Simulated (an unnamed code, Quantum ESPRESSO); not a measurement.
# 1T-SnBr2, 1 layer: simulated STM images, part 3 of 4

What would a tunnelling microscope show on 1T-SnBr2, 1 layer at either bias?

Quantum ESPRESSO 7.5; plane-wave DFT, LDA, GBRV ultrasoft pseudopotentials; geometry and cross-check by the unnamed code with PAW datasets.

So far. Step 2 (Geometry from the unnamed code): The relaxation lowers the energy by 1056 meV an atom. Step 4 (Electrostatic potential): The vacuum is flat to 0.1 meV/Å, so its level is well defined. Inside the slab the curve depends on the local part of the pseudopotentials; only the vacuum level has a meaning of its own.

## (6) Image for the window -1 to 0 eV

Level of this step: Tersoff-Hamann image from the integrated local DOS; plane-wave DFT, LDA, GBRV ultrasoft pseudopotentials (Quantum ESPRESSO).

plot_num = 10 sums |ψ|² between emin and emax. In the Tersoff-Hamann picture the current is taken as proportional to this sum, best at low bias; filled states show at negative sample bias.

The input, ildos0.in:

```
&inputpp
  prefix = 'nscf'
  outdir = './out'
  filplot = 'ildos0.dat'
  plot_num = 10
  emin = -1.9006
  emax = -0.9006
/
```

Started as:

```
> OMP_NUM_THREADS=1 mpirun -n 4 pp.x -in ildos0.in > ildos0.out
```

Numbers of over 12 decimals in the logs are rounded to 6 here.

The log of the run:

```text
[banner, memory and clock lines left out]
Program POST-PROC v.7.5 starts

          URL

     ./out/nscf.save/

     IMPORTANT: XC functional enforced from input :
     Exchange-correlation= PZ
                           (   1   1   0   0   0   0   0)
     Any further DFT definition will be discarded
     Please, verify this is what you really want

     negative rho (up, down):  3.601E-05 0.000E+00

     Calling punch_plot, plot_num =  10
     Writing data to file  ildos0.dat
     Message from routine chdens:
     namelist plot not found or invalid, exiting
```

This step gave:

```
corrugation, -1 to 0 eV, current set at 2.5 Å                                   : 0.7816 Å
corrugation, -1 to 0 eV, current set at 3.5 Å                                   : 0.3017 Å
decay constant κ of the states from -1 to 0 eV (the density falls as exp(−2κz)) : 1.321 Å⁻¹
```

Window -1 to 0 eV. Table of planar mean of the window's density by height over the top atom:

```
height over the top atom (Å)  planar mean of the window's density (e/Å³)
                        1.50                                     0.00295
                        1.70                                     0.00177
                        1.90                                     0.00105
                        2.10                                      6.3e-4
                        2.30                                      3.7e-4
                        2.50                                      2.2e-4
                        2.70                                      1.3e-4
                        2.90                                      7.7e-5
                        3.10                                      4.5e-5
                        3.30                                      2.7e-5
                        3.50                                      1.6e-5
                        3.70                                      9.3e-6
                        3.90                                      5.4e-6
                        4.10                                      3.1e-6
                        4.30                                      1.8e-6
                        4.50                                      1.1e-6
                        4.70                                      7.1e-7
                        4.90                                      4.5e-7
```

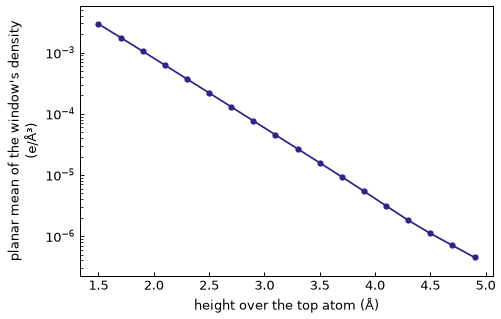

Planar mean of the window's density, plotted against height over the top atom.

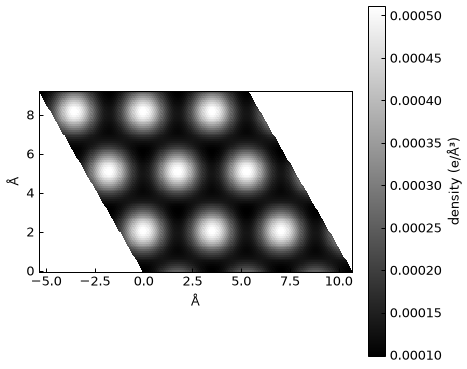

Density over a1 and a2. Window -1 to 0 eV about the Fermi level; constant height, 2.5 Å over the top atom. The cell is repeated, with its origin at the lower left corner.

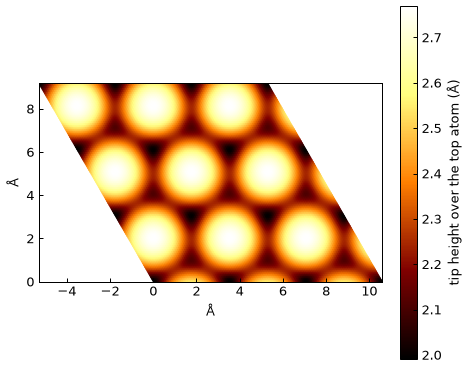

Tip height over the top atom over a1 and a2. Window -1 to 0 eV about the Fermi level; constant current, set by the mean density at 2.5 Å. The cell is repeated, with its origin at the lower left corner.

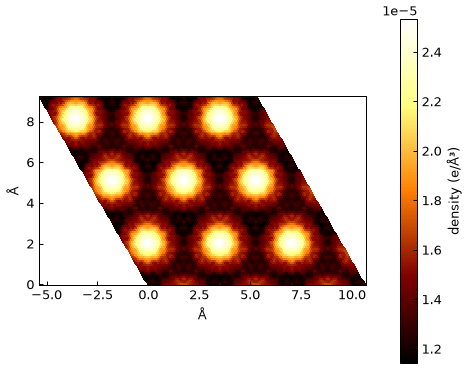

Density over a1 and a2. Window -1 to 0 eV about the Fermi level; constant height, 3.5 Å over the top atom. The cell is repeated, with its origin at the lower left corner.

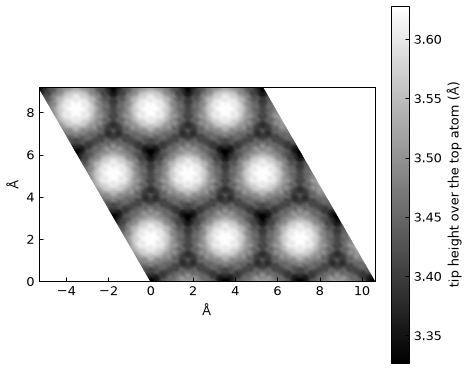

Tip height over the top atom over a1 and a2. Window -1 to 0 eV about the Fermi level; constant current, set by the mean density at 3.5 Å. The cell is repeated, with its origin at the lower left corner.

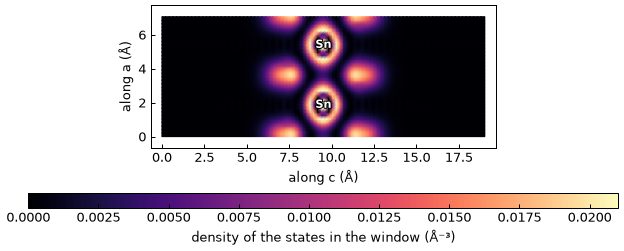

Density of the states in the window in the ca plane at fractional y = 0.000, with atoms of Sn within 0.2 Å of it. The map starts off the cell's origin, so that atoms lie inside it.

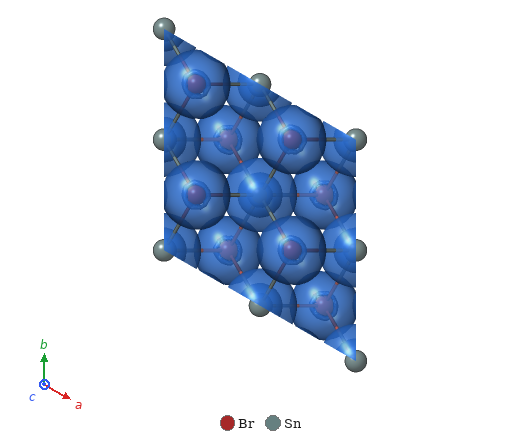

Surface of density of the states in the window = 0.014 Å⁻³, which holds about 70 % of the integral of its size. 2×2×1 cells are drawn.

Shared out to the nearest atoms, the density of the states in the window (by size) has 81 % on Br; its largest share on one atom is 41 % (Br3), and it takes 2 of the 3 atoms to pass 80 %.

## (7) Image for the window 0 to 1 eV

The input, ildos1.in:

```
&inputpp
  prefix = 'nscf'
  outdir = './out'
  filplot = 'ildos1.dat'
  plot_num = 10
  emin = -0.9006
  emax = 0.0994
/
```

Started as:

```
> OMP_NUM_THREADS=1 mpirun -n 4 pp.x -in ildos1.in > ildos1.out
```

Read from the output:

| Property | Result |
| --- | --- |
| corrugation, 0 to 1 eV, current set at 2.5 Å | 1.141 Å |
| corrugation, 0 to 1 eV, current set at 3.5 Å | 0.7852 Å |
| decay constant κ of the states from 0 to 1 eV (the density falls as exp(−2κz)) | 1.416 Å⁻¹ |

Window 0 to 1 eV. Table of planar mean of the window's density by height over the top atom:

```
height over the top atom (Å)  planar mean of the window's density (e/Å³)
                        1.50                                     0.00242
                        1.70                                     0.00149
                        1.90                                      8.9e-4
                        2.10                                      5.3e-4
                        2.30                                      3.1e-4
                        2.50                                      1.8e-4
                        2.70                                      1.0e-4
                        2.90                                      5.9e-5
                        3.10                                      3.3e-5
                        3.30                                      1.9e-5
                        3.50                                      1.1e-5
                        3.70                                      6.1e-6
                        3.90                                      3.4e-6
                        4.10                                      1.9e-6
                        4.30                                      1.0e-6
                        4.50                                      6.2e-7
                        4.70                                      4.0e-7
                        4.90                                      2.5e-7
```

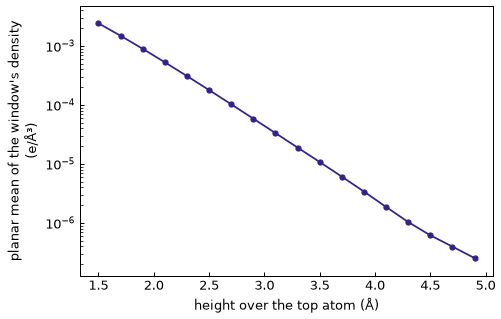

Planar mean of the window's density against height over the top atom.

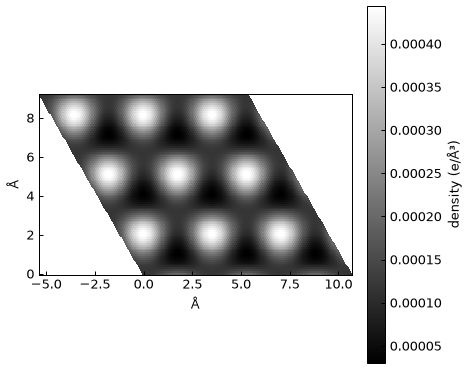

Density over a1 and a2. Window 0 to 1 eV about the Fermi level; constant height, 2.5 Å over the top atom. The cell is repeated, with its origin at the lower left corner.

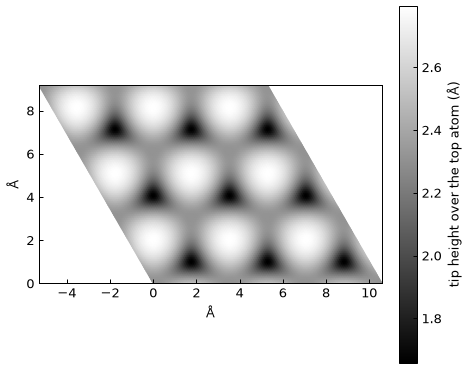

Tip height over the top atom over a1 and a2. Window 0 to 1 eV about the Fermi level; constant current, set by the mean density at 2.5 Å. The cell is repeated, with its origin at the lower left corner.

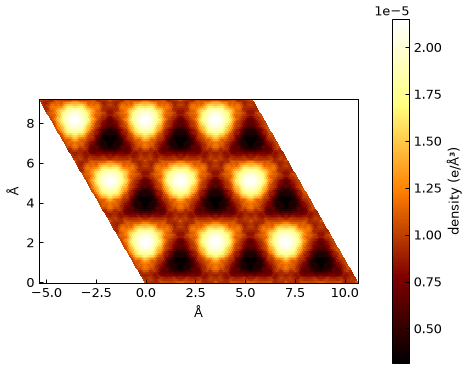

Density over a1 and a2. Window 0 to 1 eV about the Fermi level; constant height, 3.5 Å over the top atom. The cell is repeated, with its origin at the lower left corner.

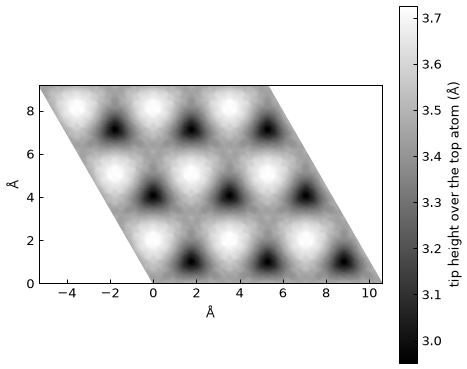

Tip height over the top atom over a1 and a2. Window 0 to 1 eV about the Fermi level; constant current, set by the mean density at 3.5 Å. The cell is repeated, with its origin at the lower left corner.

## (8) States from -0.3 to 0 eV

The input, ildos2.in:

```
&inputpp
  prefix = 'nscf'
  outdir = './out'
  filplot = 'ildos2.dat'
  plot_num = 10
  emin = -1.2006
  emax = -0.9006
/
```

Started as:

```
> OMP_NUM_THREADS=1 mpirun -n 4 pp.x -in ildos2.in > ildos2.out
```

Window -0.3 to 0 eV. The planar mean of the window's density stays at 0 e/Å³ for height over the top atom from 1.5 to 4.9 Å.

The density is 0 e/Å³ all over the map of a1 and a2.

## (9) Image for the window 0 to 2.2 eV

The input, ildos3.in:

```
&inputpp
  prefix = 'nscf'
  outdir = './out'
  filplot = 'ildos3.dat'
  plot_num = 10
  emin = -0.9006
  emax = 1.2994
/
```

Started as:

```
> OMP_NUM_THREADS=1 mpirun -n 4 pp.x -in ildos3.in > ildos3.out
```

Read from the output:

```
corrugation, 0 to 2.2 eV, current set at 2.5 Å                                   : 0.5898 Å
corrugation, 0 to 2.2 eV, current set at 3.5 Å                                   : 0.3183 Å
decay constant κ of the states from 0 to 2.2 eV (the density falls as exp(−2κz)) : 1.260 Å⁻¹
```

Window 0 to 2.2 eV. Table of planar mean of the window's density by height over the top atom:

```
height over the top atom (Å)  planar mean of the window's density (e/Å³)
                        1.50                                     0.00590
                        1.70                                     0.00376
                        1.90                                     0.00235
                        2.10                                     0.00145
                        2.30                                      8.9e-4
                        2.50                                      5.4e-4
                        2.70                                      3.3e-4
                        2.90                                      2.0e-4
                        3.10                                      1.2e-4
                        3.30                                      7.2e-5
                        3.50                                      4.4e-5
                        3.70                                      2.6e-5
                        3.90                                      1.6e-5
                        4.10                                      9.6e-6
                        4.30                                      5.8e-6
                        4.50                                      3.6e-6
                        4.70                                      2.3e-6
                        4.90                                      1.4e-6
```

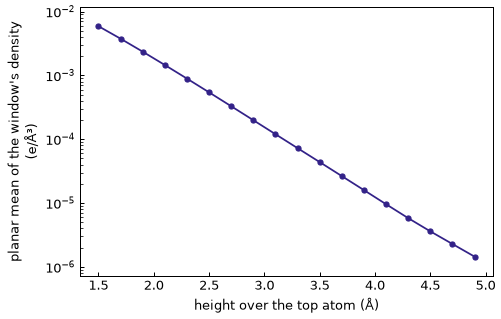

Planar mean of the window's density against height over the top atom.

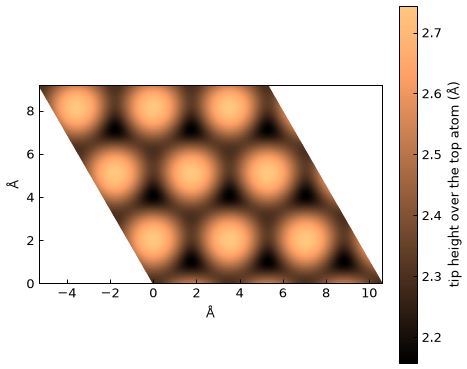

Tip height over the top atom over a1 and a2. Window 0 to 2.2 eV about the Fermi level; constant current, set by the mean density at 2.5 Å. The cell is repeated, with its origin at the lower left corner.

## (10) Cross-check with the unnamed code

A second code with its own PAW datasets, on the same atoms.

Level of this step: plane-wave DFT, PBE, unnamed-code PAW (unnamed code).

The input, input.yaml:

```yaml
crystal:
  lattice:
    - [3.534353, 0.0, 0.0]
    - [-1.7671765, 3.0608394839, 0.0]
    - [0.0, 0.0, 19.026718712]
  atoms:
    - { symbol: Br, position: [0.6666666667, 0.3333333333, 0.3886449546] }
    - { symbol: Sn, position: [0.0, 0.0, 0.5] }
    - { symbol: Br, position: [0.3333333333, 0.6666666667, 0.6113550454] }
kpoints:
  mp_grid: { grid: [24, 24, 1] }
hamiltonian:
  xc: pbe
scf:
  occupations: { method: fermi_dirac, width: 0.05 }
  convergence: { dr2_threshold: 1.0e-08 }
output:
  band_densities:
    - { e_range: [-1.0, 0.0] }
    - { e_range: [0.0, 1.0] }
    - { e_range: [-0.3, 0.0] }
    - { e_range: [0.0, 2.2] }
  write_potential: true
  write_density: true
  volumetric_format: npy
```

Started as:

```
> dft run input.yaml --threads 4 --pin off --max-ram 8192MiB --backend cpu --events-out ev --progress --plain --runs-dir out
```

The log of the run:

```text
[...]
Crystal: 3 atoms, lattice volume = 205.833 Å³
Basis set: ecut = 420 eV, 3993 PW (Γ)
Bands: 18, of which v1, the nominal top of the filled ones, is band 14 counted from 1 (13 counted from 0)
Symmetry: 12 space group operations
[...]
k-points: 61 of 576
[...]
SCF iter   1: F=—  HF=-11591.797621 eV  |F-HF|=—  |Δ(HF+E_count)|=         —  Δρ=1.49e-3  dr2=3.84e-3  ethr=1.77e-3  ⟨swp⟩=9.4  Hψ=7778  notcnv=0
[...]
SCF iter   8: F=-11591.799432 eV  HF=-11591.799432 eV  |F-HF|=5.77e-10  |Δ(HF+E_count)|=   7.99e-8  Δρ=6.78e-7  dr2=9.88e-10  ethr=3.57e-11  ⟨swp⟩=5.6  Hψ=4929  notcnv=0
SCF 1 converged in 8 iterations: F = -11591.799432 eV  dr2 = 9.88e-10
[...]
NSCF: frozen V_eff on 11 k-points
WARN: The output density's exchange-correlation potential varies sharply where the density is thin. Do not read a vacuum level from v_tot or v_xc, or from such a field of the output density. On a cell that repeats whose density bears no net charge and no dipole along the vacuum's axis use v_es (v_loc + v_h of the components); under efield.dipole_correction with no amplitude use v_es + v_field, which holds any externa [...]
SCF converged after 8 iterations
Free energy (F): -11591.799432 eV
[...]
Internal energy: -11591.799431 eV  (E = F + TS)
E sigma→0 (E₀):  -11591.799432 eV
Entropy (-TS):   -0.000001 eV (-0.000 meV/atom)
Fermi energy:    -0.596897 eV
[...]
--- Band table (eV; the first three rows and the last of 61) ---
  k-point 0: bands = [... 10 lower, -1.7556, -1.6988, -1.6652, -1.6652, 2.3666, 4.3991, 4.5824, 4.5824]
  k-point 1: bands = [... 10 lower, -1.7825, -1.7780, -1.6770, -1.5318, 2.4531, 4.2912, 4.5025, 4.5550]
  k-point 2: bands = [... 10 lower, -2.0770, -1.8564, -1.7146, -1.4015, 2.6717, 3.8082, 4.4738, 4.5463]
  k-point 60: bands = [... 10 lower, -4.9409, -3.7695, -3.7695, -2.1529, 0.5805, 0.5805, 3.2985, 7.8142]
--- Band densities, each state counted as filled ---
  window                                       electrons  max residual (eV)  cut levels
  e_range: [-1, 0]                              0.833333             1.5e-5           0
  e_range: [0, 1]                               0.718750             4.9e-4           0
  e_range: [-0.3, 0]                            0.000000                  -           0
  e_range: [0, 2.2]                             1.982639             4.9e-4           0
```

It took 4.3 s on 4 threads; peak memory 0.67 GiB.

Read from the output:

```
free energy                                                                      : -11591.7994 eV
Fermi energy                                                                     : -0.5969 eV
gap by band count                                                                : 1.262 eV
corrugation, -1 to 0 eV, current set at 2.5 Å                                    : 0.8232 Å
corrugation, -1 to 0 eV, current set at 3.5 Å                                    : 0.2838 Å
decay constant κ of the states from -1 to 0 eV (the density falls as exp(−2κz))  : 1.298 Å⁻¹
apparent barrier height (κ/0.512)², -1 to 0 eV                                   : 6.415 eV
corrugation, 0 to 1 eV, current set at 2.5 Å                                     : 1.205 Å
corrugation, 0 to 1 eV, current set at 3.5 Å                                     : 0.7765 Å
decay constant κ of the states from 0 to 1 eV (the density falls as exp(−2κz))   : 1.396 Å⁻¹
apparent barrier height (κ/0.512)², 0 to 1 eV                                    : 7.428 eV
corrugation, 0 to 2.2 eV, current set at 2.5 Å                                   : 0.6551 Å
corrugation, 0 to 2.2 eV, current set at 3.5 Å                                   : 0.3353 Å
decay constant κ of the states from 0 to 2.2 eV (the density falls as exp(−2κz)) : 1.209 Å⁻¹
```

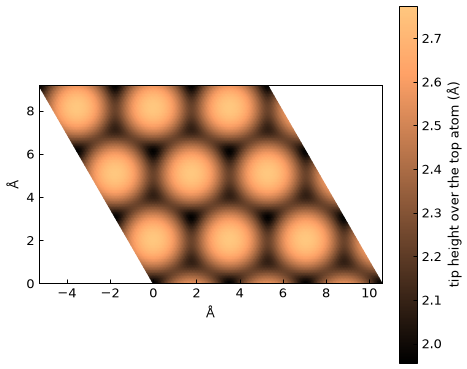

Tip height over the top atom over a1 and a2. Window -1 to 0 eV about the Fermi level; constant current, set by the mean density at 2.5 Å. The cell is repeated, with its origin at the lower left corner.

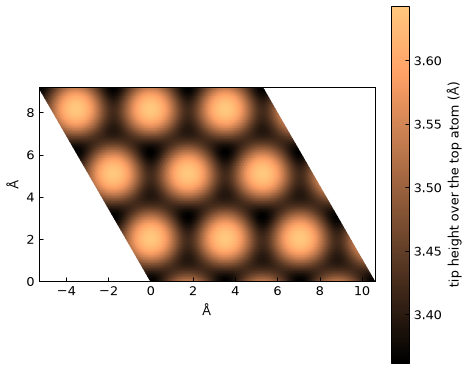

Tip height over the top atom over a1 and a2. Window -1 to 0 eV about the Fermi level; constant current, set by the mean density at 3.5 Å. The cell is repeated, with its origin at the lower left corner.

[end of part 3 of 4]

[Logs are printed without paths, hosts, clocks, repeated set-up lines and the standing remarks that a program may print on its own settings, such as how far it seeks lower states.]

[Hosts, paths, dates, database ids (printed as entryN), source tags and the programs' standing remarks are cut or masked in the printed files.]

[Maps of the electrostatic potential energy from the unnamed code leave out the sawtooth potential of an applied field or a dipole correction, so their vacuum need not be flat; planar profiles and work functions include it.]
